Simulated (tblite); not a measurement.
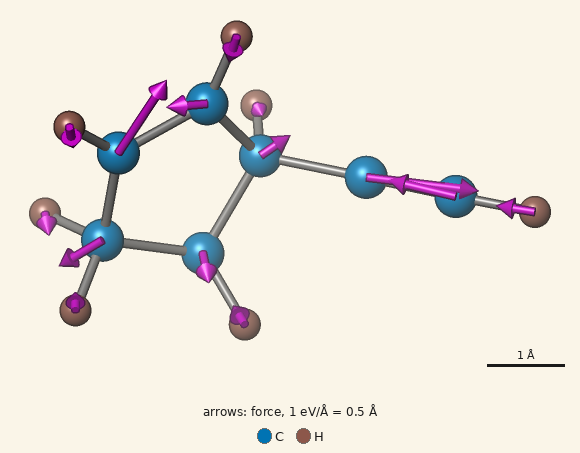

Starting geometry of C7H7 (multiplicity 2) with the computed forces as purple arrows. Style: ball-and-stick. Shown at a tilt.

Computed with tblite, GFN2-xTB geometry optimisation, gas phase. 

Question: What follows when this structure is relaxed?

Answer: It isn't relaxed: the largest force vector, on a C atom, is 2.99 eV/Å. The final displacements have little in common with the starting forces (cosine between the two patterns 0.16). The atom that moves furthest after the best rigid fit is an H atom (1.05 Å). By element the largest moves are H 1.05 Å, C 0.24 Å. Near-neighbour distances that change, for instance: C–H 1.104 → 1.072 Å, C–H 1.078 → 1.049 Å, C–C 1.471 → 1.500 Å, C–C 1.225 → 1.197 Å. Bond angles that change, for instance: C–C–H 115.3° → 124.7°, C–C–H 116.3° → 123.9°, C–C–H 128.7° → 121.7°. The energy falls by 46.8 kJ/mol in 84 geometry steps. The run took 0.32 s on 1 thread of Arm Neoverse V2, with other jobs on the host.
